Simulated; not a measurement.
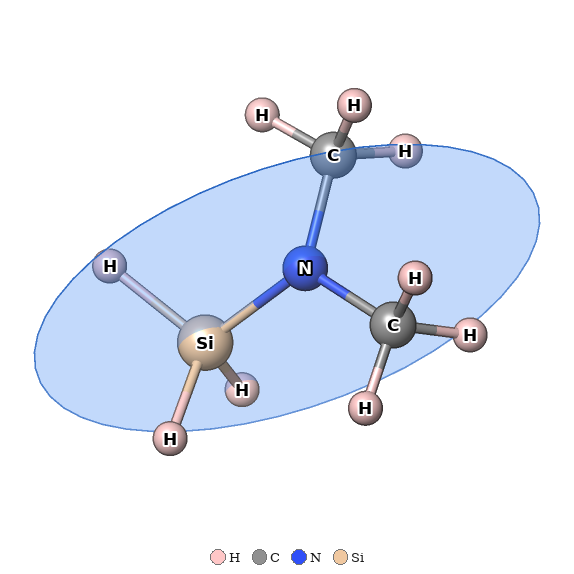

All proper rotation axes (lines) and mirror planes (discs) of the structure are drawn in. Distant atoms are faded towards the background colour. The computed structure is the end point of a PBE0-D4/def2-TZVP optimisation.

Name the symmetry elements and the point group.

It has 1 mirror plane. Point group Cs. The group has 2 operations. The geometry is achiral, and symmetry allows a dipole moment.

Cost: the PBE0-D4/def2-TZVP relaxation behind this (13 atoms in its input) needed 8 s of wall time on one NVIDIA H100 GPU, with 11 threads of AMD EPYC 7R13. The host was shared with other jobs. The program was a development build.
